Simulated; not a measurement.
```yaml
atoms:
  - { symbol: Ge, position_ang: [-0.3623, 1.0956, -0.7295] }
  - { symbol: N, position_ang: [-0.1554, -0.7520, -0.4392] }
  - { symbol: C, position_ang: [0.9670, -1.1643, 0.4727] }
  - { symbol: C, position_ang: [-0.1903, -1.2121, 0.9919] }
  - { symbol: H, position_ang: [0.4355, 1.4619, -1.9929] }
  - { symbol: H, position_ang: [0.1492, 1.9136, 0.4816] }
  - { symbol: H, position_ang: [-1.8589, 1.3674, -0.9600] }
  - { symbol: H, position_ang: [2.0284, -1.3173, 0.4165] }
  - { symbol: H, position_ang: [-0.9247, -1.4392, 1.7416] }
```

Geometry: PBE0-D4/def2-TZVP.

These are results of an electronic-structure code, RKS PBE0-D4/def2-TZVPP, not measurements.

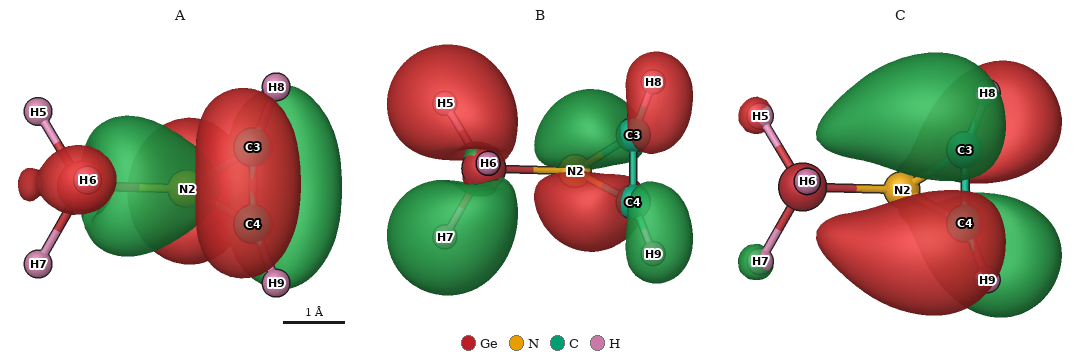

C$_{2}$H$_{5}$GeN (SMILES [GeH3][N]1C=C1). Three frontier orbitals at ±0.08 Å⁻³ᐟ² (green and red are the two phases), in no order.

### Which picture is the HOMO−1, the HOMO and the LUMO?

B is the HOMO−1 (−8.89 eV). By Hirshfeld shares it lies mainly on Ge1 (about 25 %), N2 (about 20 %), H7 (about 15 %), H5 (about 15 %), C4 (about 10 %) and C3 (about 10 %). A is the HOMO (−5.59 eV). Its weight (Hirshfeld) is mainly on N2 (about 45 %), C3 (about 20 %), C4 (about 20 %) and Ge1 (about 10 %). C is the LUMO (−0.49 eV). By Hirshfeld shares it lies mainly on C4 (about 35 %), C3 (about 35 %), Ge1 (about 10 %), H8 (about 5 %) and H9 (about 5 %); π-antibonding (π*) across C4–C3.

### What is the HOMO–LUMO gap?

5.10 eV between the orbital energies.

Cost: the PBE0-D4/def2-TZVPP single point behind this (9 atoms in its input) took 3.1 s on 2 threads of Arm Neoverse V2. The command was `dft run in.yaml --threads 2 --pin off --events-out ev --progress --plain --max-ram 4352MiB`. The host was shared, and the program was a development build.
